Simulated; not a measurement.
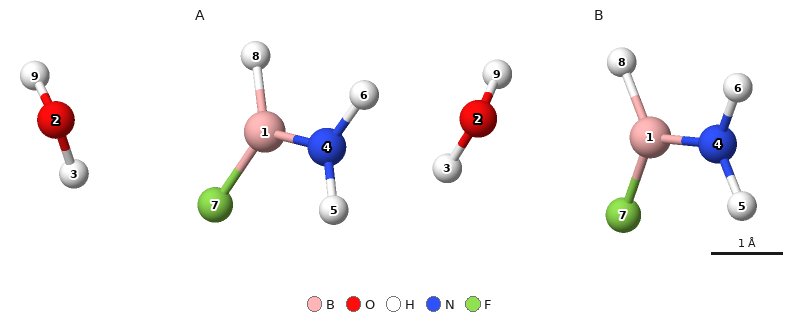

Two geometries of BNH$_{5}$OF, drawn at one scale. One is the start of a relaxation, the other its converged end. Style: ball-and-stick. Shown at a tilt.

Method: RHF/def2-SVP. Settings: no spin polarisation; force threshold 0.03 eV/Å; at most 50 steps.

**Which of the two is the end point?**

Structure A is the relaxed one. The run was meant to prepare an end point of a later path (reaction) calculation, from a guessed geometry; whether the relaxed structure still is that end point isn't judged here. After 11 geometry steps the energy has fallen by 4.14 kcal/mol. The largest force component goes from 1.2 to 0.025 eV/Å. The atom that moves furthest after the best rigid fit is H9 (0.90 Å). Largest moves by element: H 0.90 Å, O 0.33 Å, F 0.24 Å, B 0.21 Å, N 0.13 Å. Among the contacts that change: O2–H9 0.967 → 0.945 Å, B1–F7 1.333 → 1.339 Å.

Limits of the set-up: Hartree-Fock leaves out electron correlation.

The run behind this (9 atoms in its input) took 18 s of wall time on one thread of Arm Neoverse V2, with a peak memory of 0.13 GiB. The host was shared with other jobs. The program was a development build.
